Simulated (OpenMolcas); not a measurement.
**Excited-state calculation, with input and output: SiHBr3 (part 1 of 2)**

The run: excited-state calculation of SiHBr3, multiplicity 3, SMILES Br[SiH](Br)Br. Method and program: CASPT2/ANO-S-VDZP (OpenMolcas 26.06).

The geometry is that of the parent species in another charge or spin state. The geometry comes from this level: GFN2-xTB.

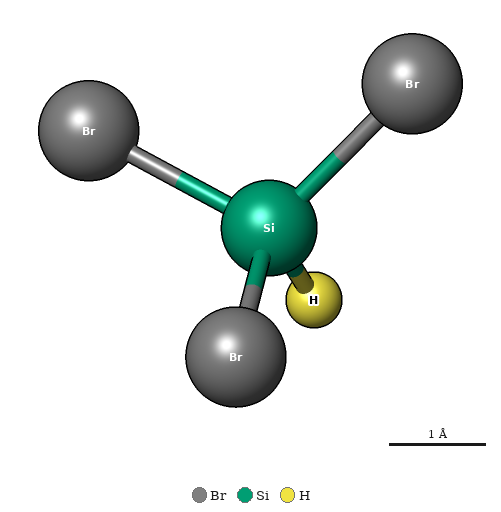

Fig. 1: The structure as given in the input (ball-and-stick view, seen at a tilt).

## Input file
```
&GATEWAY
Coord
5
angstrom
Br       1.159890      -1.205490       1.360970
Si      -0.116320       0.071490       0.091310
Br       1.137290       1.615290      -0.864830
Br      -1.040210      -1.174900      -1.478090
H       -1.140640       0.693610       0.890640
Basis=ANO-S-VDZP
Group=NoSym
RICD
&SEWARD
&RASSCF
FileOrb=$CurrDir/step2.RasOrb
Spin=3
Nactel=4 0 0
Inactive=58
Ras2=4
OrbListing=Nothing
&CASPT2
Imaginary=0.2
&RASSI
NrOfJobIphs=1 all
IphNames
JOBMIX
EJob
```

Command:
```bash
export MOLCAS_MEM=1860
pymolcas step4.input > step4.log
```

## The program's output
```
--- Start Module: gateway ---

                                              &GATEWAY

                       available to each process: 1.9 GB of memory, 1 thread

++    Symmetry information:
      ---------------------

                    Character Table for C1

                             E
                    a        1  x, y, xy, Rz, z, xz, Ry, yz, Rx, I
--

++    Basis set information:
      ----------------------

      Basis set label: BR.ANO-S...5S4P2D.

      Electronic valence basis set:
      ------------------
      Associated Effective Charge  35.000000 au
      Associated Actual Charge     35.000000 au
      Nuclear Model: Point charge

      Shell  nPrim  nBasis  Cartesian Spherical Contaminant
         s      17       5        X
         p      15       4        X
         d       9       2                 X

      Basis set label: SI.ANO-S...4S3P1D.

      Electronic valence basis set:
      ------------------
      Associated Effective Charge  14.000000 au
      Associated Actual Charge     14.000000 au
      Nuclear Model: Point charge

      Shell  nPrim  nBasis  Cartesian Spherical Contaminant
         s      13       4        X
         p      10       3        X
         d       4       1                 X

      Basis set label: BR.ANO-S...5S4P2D.

      Electronic valence basis set:
      ------------------
      Associated Effective Charge  35.000000 au
      Associated Actual Charge     35.000000 au
      Nuclear Model: Point charge

      Shell  nPrim  nBasis  Cartesian Spherical Contaminant
         s      17       5        X
         p      15       4        X
         d       9       2                 X

      Basis set label: H.ANO-S...2S1P.

      Electronic valence basis set:
      ------------------
      Associated Effective Charge   1.000000 au
      Associated Actual Charge      1.000000 au
      Nuclear Model: Point charge

      Shell  nPrim  nBasis  Cartesian Spherical Contaminant
         s       7       2        X
         p       3       1        X
--

++    Molecular structure info:
      -------------------------

                    ************************************************
                    **** Cartesian Coordinates / bohr, angstrom ****
                    ************************************************

     Center  Label                x              y              z                     x              y              z
        1      BR1              2.191874      -2.278046       2.571861              1.159890      -1.205490       1.360970
        2      SI2             -0.219813       0.135097       0.172551             -0.116320       0.071490       0.091310
        3      BR3              2.149167       3.052456      -1.634292              1.137290       1.615290      -0.864830
        4      BR4             -1.965712      -2.220239      -2.793185             -1.040210      -1.174900      -1.478090
        5      H5              -2.155497       1.310733       1.683066             -1.140640       0.693610       0.890640

                    ***************************************
                    *    InterNuclear Distances / bohr    *
                    ***************************************

               1 BR1           2 SI2           3 BR3           4 BR4           5 H5
    1 BR1      0.000000
    2 SI2      4.170873        0.000000
    3 BR3      6.790272        4.169860        0.000000
    4 BR4      6.787679        4.170295        6.787973        0.000000
    5 H5       5.706920        2.722251        5.706890        5.704437        0.000000

                    *******************************************
                    *    InterNuclear Distances / angstrom    *
                    *******************************************

               1 BR1           2 SI2           3 BR3           4 BR4           5 H5
    1 BR1      0.000000
    2 SI2      2.207131        0.000000
    3 BR3      3.593257        2.206595        0.000000
    4 BR4      3.591885        2.206825        3.592040        0.000000
    5 H5       3.019972        1.440553        3.019956        3.018658        0.000000
--

            Nuclear Potential Energy            917.37873320 au

--- Stop Module: gateway /rc=_RC_ALL_IS_WELL_ ---
--- Module gateway spent 2 seconds ---

--- Start Module: seward ---

                                              &SEWARD

                       available to each process: 1.9 GB of memory, 1 thread

               SEWARD will generate:
                  Multipole Moment integrals up to order  2
                  Kinetic Energy integrals
                  Nuclear Attraction integrals (point charge)
                  One-Electron Hamiltonian integrals
                  Velocity integrals
                  Orbital angular momentum around (  0.6741  -0.4102  -0.5265 )
                  Velocity quadrupole around (  0.6741  -0.4102  -0.5265 )
                  RI decomposed two-electron repulsion integrals stored Cholesky style
                   - acCD auxiliary basis
                   - CD Threshold:   1.00E-04

                   Integrals are discarded if absolute value <: 1.00E-14
                   Integral cutoff threshold is set to       <: 1.00E-16

            Nuclear Potential Energy            917.37873320 au

      Basis set specifications :
      Symmetry species         a
      Basis functions          104

--- Stop Module: seward /rc=_RC_ALL_IS_WELL_ ---
--- Module seward spent 2 seconds ---

--- Start Module: rasscf ---

                                              &RASSCF

                       available to each process: 1.9 GB of memory, 1 thread

      Header of the ONEINT file:
      --------------------------

      OrdInt status: non-squared

      Cartesian coordinates in angstrom:
      -----------------------------------------------------
      No.  Label        X            Y            Z
      -----------------------------------------------------
       1   BR1        1.15989000  -1.20549000   1.36097000
       2   SI2       -0.11632000   0.07149000   0.09131000
       3   BR3        1.13729000   1.61529000  -0.86483000
       4   BR4       -1.04021000  -1.17490000  -1.47809000
       5   H5        -1.14064000   0.69361000   0.89064000
      -----------------------------------------------------
      Nuclear repulsion energy =  917.37873320

++    Wave function specifications:
      -----------------------------

      Number of closed shell electrons         116
      Number of electrons in active shells       4
      Max number of holes in RAS1 space          0
      Max nr of electrons in RAS3 space          0
      Number of inactive orbitals               58
      Number of active orbitals                  4
      Number of secondary orbitals              42
      Spin quantum number                      1.0
      State symmetry                             1
--

++    Orbital specifications:
      -----------------------

      Symmetry species                           1
                                                 a
      Frozen orbitals                            0
      Inactive orbitals                         58
      Active orbitals                            4
      RAS1 orbitals                              0
      RAS2 orbitals                              4
      RAS3 orbitals                              0
      Secondary orbitals                        42
      Deleted orbitals                           0
      Number of basis functions                104
--

++    CI expansion specifications:
      ----------------------------

      Number of CSFs                            15
      Number of determinants                    16
      Number of root(s) required                 1
      Root chosen for geometry opt.              1
      CI root used                               1

      highest root included in the CI            1
      max. size of the explicit Hamiltonian     15
--

++    Optimization specifications:
      ----------------------------

      RASSCF algorithm: LK RI/DF
      Maximum number of macro iterations       200
      Maximum number of SX iterations          100
      Threshold for RASSCF energy            1.000E-08
      Threshold for max MO rotation          1.000E-01
      Threshold for max BLB element          1.000E-04
      Level shift parameter                  5.000E-01
      Make Quasi-Newton update
--

      The MO-coefficients are taken from the file:
      step2.RasOrb
      Title: RASSCF average (pseudo-natural) orbitals

      Total molecular charge    0.00

      ************************************************************************************************************************
      *                                            Wave function control section                                             *
      ************************************************************************************************************************

                                         RASSCF iterations: Energy and convergence statistics
                                         ----------------------------------------------------

          iter iter root      energy       change     param      element    value   shift minimum  type update hh:mm:ss
 Nr of preliminary CI iterations:   1
      Total energies have been shifted. Add                -8000.00 au
        1   1    6    1    -6.75433742    0.00E+00  -3.16E-02   53  62 1  2.29E-02*  0.48   0.00    SX    NO    0:00:00
        2   1    6    1    -6.75858434   -4.25E-03*  2.30E-02   61  81 1  6.81E-03*  0.47   0.00    SX    NO    0:00:00
        3   1    6    1    -6.75991487   -1.33E-03*  1.93E-02   53  60 1 -4.90E-03*  0.46   0.00    SX    NO    0:00:00
        4   1    6    1    -6.76068767   -7.73E-04* -1.63E-02   53  60 1 -4.53E-03*  0.46   0.00    SX    NO    0:00:00
        5   1    6    1    -6.76121832   -5.31E-04* -6.79E-02   53  60 1 -4.23E-03*  0.46   2.50    QN   YES    0:00:00
        6   1    6    1    -6.76272401   -1.51E-03* -4.08E-02   55  60 1  3.17E-03*  0.45   1.50    QN   YES    0:00:00
        7   1    7    1    -6.76323223   -5.08E-04* -4.00E-02   55  60 1  2.87E-03*  0.45   1.86    QN   YES    0:00:00
        8   1    9    1    -6.76368762   -4.55E-04* -3.57E-02   61  81 1 -2.79E-03*  0.45   1.27    QN   YES    0:00:00
        9   1   10    1    -6.76416033   -4.73E-04* -4.15E-02   52  60 1 -2.08E-03*  0.44   1.30    QN   YES    0:00:00
       10   1   13    1    -6.76480833   -6.48E-04*  2.47E-02   51  60 1  3.13E-03*  0.44   1.07    QN   YES    0:00:00
       11   1   14    1    -6.76522927   -4.21E-04* -1.38E-01*  56  74 1  3.29E-03*  0.43   1.52    QN   YES    0:00:00
       12   1   22    1    -6.76519394    3.53E-05*  3.89E-02   60  73 1  1.13E-02*  0.42   0.57    QN   YES    0:00:00
       13   1   17    1    -6.76614918   -9.55E-04*  4.54E-02   61  81 1  4.85E-03*  0.43   2.50    LS   YES    0:00:00
       14   1   16    1    -6.76615923   -1.00E-05* -4.53E-02   56  74 1  7.40E-03*  0.43   0.56    QN   YES    0:00:00
       15   1   17    1    -6.76665316   -4.94E-04* -5.17E-02   61  81 1  2.83E-03*  0.43   1.69    QN   YES    0:00:00
       16   1   17    1    -6.76719266   -5.40E-04* -1.25E-01*  60  73 1  3.21E-03*  0.43   1.84    QN   YES    0:00:00
       17   1   21    1    -6.76806209   -8.69E-04*  4.31E-02   60  73 1  7.27E-03*  0.42   1.12    QN   YES    0:00:00
       18   1   21    1    -6.76848243   -4.20E-04*  5.03E-02   60  73 1  6.55E-03*  0.42   2.07    QN   YES    0:00:00
       19   1   20    1    -6.76898713   -5.05E-04* -2.49E-02   60  73 1  3.26E-03*  0.42   1.49    QN   YES    0:00:00
       20   1   19    1    -6.76923543   -2.48E-04* -3.24E-02   61  81 1 -2.17E-03*  0.42   1.75    QN   YES    0:00:00
       21   1   19    1    -6.76944618   -2.11E-04* -3.31E-02   61  81 1 -1.68E-03*  0.42   1.88    QN   YES    0:00:00
       22   1   18    1    -6.76968284   -2.37E-04* -3.33E-02   60  73 1 -2.87E-03*  0.42   1.75    QN   YES    0:00:00
       23   1   19    1    -6.76989033   -2.07E-04* -4.77E-02   60  73 1 -2.66E-03*  0.42   1.89    QN   YES    0:00:00
       24   1   18    1    -6.77014147   -2.51E-04* -4.03E-02   60  73 1 -2.01E-03*  0.42   1.77    QN   YES    0:00:00
       25   1   19    1    -6.77037883   -2.37E-04* -3.11E-02   53  62 1  1.96E-03*  0.41   1.79    QN   YES    0:00:00
       26   1   18    1    -6.77060652   -2.28E-04* -1.72E-02   53  62 1  1.58E-03*  0.41   1.62    QN   YES    0:00:00
       27   1   18    1    -6.77077015   -1.64E-04*  1.71E-02   60  73 1  1.61E-03*  0.41   1.60    QN   YES    0:00:00
       28   1   18    1    -6.77088759   -1.17E-04*  1.59E-02   60  73 1  1.13E-03*  0.41   1.53    QN   YES    0:00:00
       29   1   19    1    -6.77097779   -9.02E-05* -1.57E-02   53  62 1 -1.12E-03*  0.41   1.70    QN   YES    0:00:00
       30   1   18    1    -6.77106413   -8.63E-05*  1.64E-02   53  62 1 -1.20E-03*  0.41   1.82    QN   YES    0:00:00
       31   1   18    1    -6.77114192   -7.78E-05*  1.92E-02   56  74 1 -8.03E-04*  0.41   1.74    QN   YES    0:00:00
       32   1   18    1    -6.77120475   -6.28E-05* -1.82E-02   56  74 1 -9.06E-04*  0.41   1.79    QN   YES    0:00:00
       33   1   17    1    -6.77125710   -5.24E-05* -1.60E-02   56  74 1 -7.45E-04*  0.41   1.78    QN   YES    0:00:00
       34   1   17    1    -6.77129721   -4.01E-05* -1.24E-02   53  62 1  6.69E-04*  0.41   1.83    QN   YES    0:00:00
       35   1   17    1    -6.77132862   -3.14E-05*  1.23E-02   61  64 1  5.89E-04*  0.41   1.97    QN   YES    0:00:00
       36   1   17    1    -6.77135836   -2.97E-05* -1.69E-02   61  81 1 -6.23E-04*  0.41   2.10    QN   YES    0:00:00
       37   1   18    1    -6.77139213   -3.38E-05*  2.19E-02   61  81 1 -6.95E-04*  0.41   2.12    QN   YES    0:00:00
       38   1   18    1    -6.77143021   -3.81E-05*  2.55E-02   56  74 1  7.71E-04*  0.41   2.04    QN   YES    0:00:00
       39   1   18    1    -6.77146813   -3.79E-05*  2.45E-02   55  63 1 -7.36E-04*  0.41   1.93    QN   YES    0:00:00
       40   1   18    1    -6.77150221   -3.41E-05*  2.39E-02   61  87 1 -6.00E-04*  0.41   1.88    QN   YES    0:00:00
       41   1   17    1    -6.77153409   -3.19E-05*  2.57E-02   48  60 1  5.68E-04*  0.41   1.94    QN   YES    0:00:00
       42   1   18    1    -6.77156923   -3.51E-05*  3.05E-02   61  81 1  6.48E-04*  0.41   2.02    QN   YES    0:00:00
       43   1   18    1    -6.77160960   -4.04E-05* -2.95E-02   55  63 1  8.26E-04*  0.41   1.97    QN   YES    0:00:00
       44   1   18    1    -6.77164933   -3.97E-05* -2.13E-02   55  63 1  1.07E-03*  0.41   1.80    QN   YES    0:00:00
       45   1   17    1    -6.77168071   -3.14E-05* -1.00E-02   55  63 1  9.45E-04*  0.41   1.71    QN   YES    0:00:00
       46   1   17    1    -6.77170279   -2.21E-05*  5.73E-03   55  63 1  5.54E-04*  0.41   1.67    QN   YES    0:00:00
       47   1   16    1    -6.77171859   -1.58E-05* -6.98E-03   61  81 1 -3.74E-04*  0.41   1.62    QN   YES    0:00:00
       48   1   16    1    -6.77173096   -1.24E-05*  4.94E-03   61  70 1  3.22E-04*  0.41   1.57    QN   YES    0:00:00
       49   1   17    1    -6.77174110   -1.01E-05*  5.92E-03   55  63 1 -4.94E-04*  0.41   1.55    QN   YES    0:00:00
       50   1   16    1    -6.77174843   -7.32E-06*  3.94E-03   55  63 1 -4.03E-04*  0.41   1.64    QN   YES    0:00:00
       51   1   16    1    -6.77175340   -4.97E-06* -3.33E-03   55  63 1 -1.99E-04*  0.41   1.65    QN   YES    0:00:00
       52   1   15    1    -6.77175678   -3.39E-06* -2.83E-03   61  69 1 -1.55E-04*  0.41   1.79    QN   YES    0:00:00
       53   1   14    1    -6.77175945   -2.67E-06* -2.13E-03   56  63 1  1.63E-04*  0.41   1.70    QN   YES    0:00:00
       54   1   15    1    -6.77176141   -1.96E-06*  2.81E-03   56  63 1  1.54E-04*  0.41   1.71    QN   YES    0:00:00
       55   1   14    1    -6.77176291   -1.49E-06*  2.01E-03   52  61 1  1.24E-04*  0.41   1.73    QN   YES    0:00:00
       56   1   13    1    -6.77176412   -1.21E-06*  2.31E-03   52  69 1 -1.08E-04*  0.41   1.79    QN   YES    0:00:00
       57   1   13    1    -6.77176524   -1.12E-06*  2.92E-03   52  69 1 -1.25E-04*  0.41   1.88    QN   YES    0:00:00
       58   1   14    1    -6.77176645   -1.21E-06*  4.03E-03   56  63 1 -1.27E-04*  0.41   1.92    QN   YES    0:00:00
       59   1   14    1    -6.77176792   -1.47E-06*  5.38E-03   52  61 1 -1.49E-04*  0.41   1.92    QN   YES    0:00:00
       60   1   15    1    -6.77176968   -1.77E-06* -6.25E-03   52  61 1 -1.40E-04*  0.41   1.84    QN   YES    0:00:00
       61   1   14    1    -6.77177159   -1.91E-06* -6.54E-03   52  69 1  1.39E-04*  0.40   1.83    QN   YES    0:00:00
       62   1   14    1    -6.77177354   -1.95E-06* -6.83E-03   52  69 1  1.69E-04*  0.40   1.87    QN   YES    0:00:00
       63   1   15    1    -6.77177561   -2.07E-06* -7.83E-03   53  64 1  1.55E-04*  0.40   1.96    QN   YES    0:00:00
       64   1   15    1    -6.77177801   -2.40E-06* -8.63E-03   52  61 1  1.77E-04*  0.40   1.95    QN   YES    0:00:00
       65   1   14    1    -6.77178057   -2.56E-06* -7.63E-03   52  61 1  1.75E-04*  0.40   1.81    QN   YES    0:00:00
       66   1   14    1    -6.77178272   -2.15E-06*  4.73E-03   54  61 1 -1.08E-04*  0.40   1.64    QN   YES    0:00:00
       67   1   14    1    -6.77178403   -1.31E-06* -2.53E-03   56  71 1 -1.06E-04*  0.40   1.56    QN   YES    0:00:00
       68   1   13    1    -6.77178476   -7.26E-07* -1.76E-03   56  74 1 -8.53E-05   0.40   1.67    QN   YES    0:00:00
       69   1   12    1    -6.77178531   -5.52E-07* -2.38E-03   55  78 1  8.15E-05   0.40   1.96    QN   YES    0:00:00
       70   1   13    1    -6.77178589   -5.80E-07*  2.72E-03   52  63 1  6.96E-05   0.40   1.99    QN   YES    0:00:00
       71   1   13    1    -6.77178651   -6.19E-07* -3.58E-03   57  63 1 -7.04E-05   0.40   1.88    QN   YES    0:00:00
       72   1   13    1    -6.77178713   -6.25E-07*  3.44E-03   57  63 1 -7.09E-05   0.40   1.85    QN   YES    0:00:00
       73   1   13    1    -6.77178781   -6.80E-07* -4.86E-03   55  78 1 -9.24E-05   0.40   1.83    QN   YES    0:00:00
       74   1   13    1    -6.77178865   -8.36E-07*  5.84E-03   55  78 1 -9.86E-05   0.40   1.93    QN   YES    0:00:00
       75   1   14    1    -6.77178979   -1.14E-06*  7.90E-03   52  63 1 -1.31E-04*  0.40   1.94    QN   YES    0:00:00
       76   1   15    1    -6.77179116   -1.37E-06*  6.75E-03   57  63 1  1.43E-04*  0.40   1.81    QN   YES    0:00:00
       77   1   14    1    -6.77179233   -1.18E-06* -4.50E-03   57  63 1  1.28E-04*  0.40   1.65    QN   YES    0:00:00
       78   1   13    1    -6.77179303   -6.94E-07* -1.92E-03   58  63 1  6.50E-05   0.40   1.57    QN   YES    0:00:00
       79   1   12    1    -6.77179337   -3.48E-07*  1.17E-03   61  69 1  5.71E-05   0.40   1.66    QN   YES    0:00:00
       80   1   11    1    -6.77179360   -2.26E-07*  8.40E-04   60  73 1 -4.84E-05   0.40   1.78    QN   YES    0:00:00
       81   1   12    1    -6.77179377   -1.67E-07* -6.64E-04   57  63 1 -5.72E-05   0.40   1.63    QN   YES    0:00:00
       82   1   11    1    -6.77179386   -9.39E-08*  3.00E-04   57  63 1 -3.85E-05   0.40   1.50    QN   YES    0:00:00
       83   1   11    1    -6.77179390   -3.81E-08*  1.54E-04   52  64 1  1.43E-05   0.40   1.47    QN   YES    0:00:00
```

Cost: the OpenMolcas run behind this (5 atoms in its input) took 50 s of wall time on one thread of Arm Neoverse V1. The host was shared, so the time is rough.
